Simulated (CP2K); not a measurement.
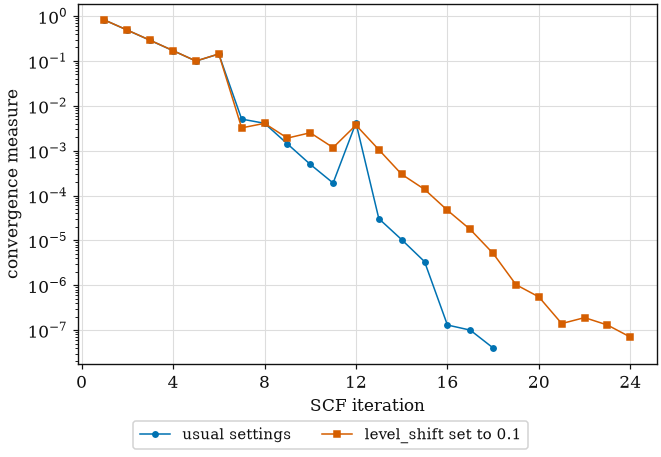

Two SCF runs that differ in one setting.
- system: CdH4N2 (SMILES [NH2][Cd][NH2])
- method: RHF PM3 (CP2K)

Which runs converged, and in how many iterations?

“usual settings” converged in 18 iterations. “level_shift set to 0.1” converged in 24 iterations. A level shift pushes the empty orbitals up, which shortens each step: safer, but slower. Both end at the same energy within 1 meV.

Time and hardware: two timed runs behind this (inputs of 7 atoms) took 0.28 s of wall time each, on one thread of Arm Neoverse V1. The hosts were shared with other jobs, which can slow a run.
